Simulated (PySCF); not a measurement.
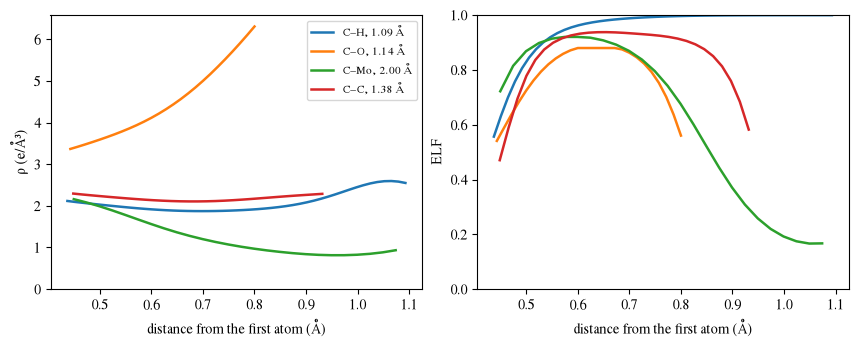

C7H4MoO5 (Mo(C2H4)(CO)5). Electron density and electron localisation function along straight lines between neighbouring atoms. The curves leave out the atomic cores.

Geometry: PBE0-D3(BJ)/def2-SVP; core potentials replace the inner electrons of Mo.

All numbers below come from CAM-B3LYP/def2-SVPD, SCF density, gas phase, scalar-relativistic core potentials on the heavy atoms in PySCF.

Input file:

```
{"job": {"kind": "uv", "xc": "CAM-B3LYP", "basis": "def2-SVPD", "ip": false, "nstates": 10}, "charge": 0, "multiplicity": 1}
Mo     0.002143     0.001354    -0.519290
C     -0.002078    -0.693414     1.800068
C     -0.013825     0.686595     1.803073
H     -0.925226    -1.257626     1.956486
H      0.928808    -1.240816     1.967661
H      0.908286     1.248252     1.972717
H     -0.945635     1.235374     1.961711
C     -0.009912     0.005308    -2.517264
O     -0.022609     0.006601    -3.663476
C      2.044832     0.003971    -0.493100
O      3.188924     0.004774    -0.490751
C     -2.040590    -0.003519    -0.493493
O     -3.184557    -0.006426    -0.490894
C      0.004365     2.044734    -0.632814
O      0.007735     3.183853    -0.726312
C      0.011373    -2.040390    -0.638532
O      0.019424    -3.179215    -0.735529
```

Command:

```sh
OMP_NUM_THREADS=1 python probes_run.py task.json out
```

Compare the contacts.

Answer. C–H (1.09 Å): the density is about 2 e/Å³ at the midpoint; the ELF climbs to about 1 towards the hydrogen, as it does in any bond to H: a covalent bond by its length.
C–O (1.14 Å): ρ is about 3.9 e/Å³ halfway; the ELF peaks at about 0.90 between the atoms: a multiple bond.
C–Mo (2.00 Å): ρ at the midpoint is about 0.83 e/Å³; the ELF peaks at about 0.90 in the valence shell of C, 0.6 Å from its nucleus, and is about 0.20 at the midpoint.
C–C (1.38 Å): ρ at the midpoint is about 2.1 e/Å³; the ELF peaks at about 0.95 between the atoms; localised, covalent bonding.

Time and hardware: the TDDFT CAM-B3LYP/def2-SVPD run behind this (17 atoms in its input) took 7 min (wall time) on one thread of AMD EPYC, with a peak memory of 2 GiB. The host was shared, so the time is rough.
